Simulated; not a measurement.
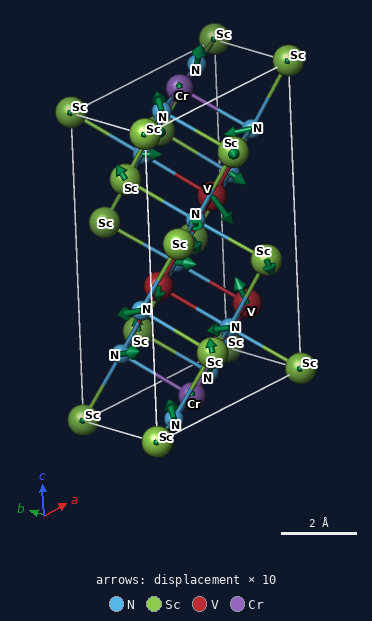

This is a relaxation of a crystal of Sc6V3CrN10 (a generated structure, set up in P1) (coarse preliminary run). The starting structure is drawn; green arrows show the displacements (the part carried along by the change of the cell is left out), magnified 10 times.

Style: ball-and-stick. Shown: the cell of the calculation, slightly off an axis.

Case: elements placed on the rock salt lattice at random.

Computed with DFT PBE, scalar-relativistic, plane waves, PAW. Set-up: plane-wave cutoff 420 eV; k-point mesh 3 × 3 × 2; occupations gaussian; smearing width 0.1 eV; mesh shifted by (0, 0, 0.5); collinear spin; cell and atoms relaxed; force threshold 0.04 eV/Å; at most 50 steps.

### Describe the change and its energy.

Over 4 accepted moves (5 points after the start) the energy falls by 50.0 meV per atom. The largest force component goes from 1 to 0.032 eV/Å. The pressure goes from −10.33 to −0.23 GPa. The SCF was repeated once at an unchanged geometry on a basis and grid sized afresh for the cell, which shifted the energy by 1.3 meV per atom at most. The largest move relative to the cell is that of a V atom, 0.099 Å along [3 −1 −3]. By element the largest moves are V 0.099 Å, N 0.090 Å, Sc 0.052 Å, Cr 0.019 Å. The drawn cell changes as follows: a 5.426 → 5.325 Å (−1.9 %), b 5.426 → 5.326 Å (−1.8 %), c 8.288 → 8.118 Å (−2.0 %); the volume changes by −5.7 %. Among the contacts that change: V–V 3.118 → 2.874 Å, N–V 2.244 → 2.056 Å, N–V 2.209 → 2.049 Å, N–V 2.230 → 2.089 Å. Bond angles that change, for instance: N–V–N 90.2° → 84.5°, V–N–Cr 88.6° → 94.1°, N–V–N 90.5° → 85.7°. The space group stays P1 (No. 1). Cost: 78 s on 4 threads of Intel(R) Xeon(R) 6975P-C (Granite Rapids) (shared host), peak memory 1 GiB.

Limits of the set-up: the k-point mesh is coarse for a cell with partly filled bands.
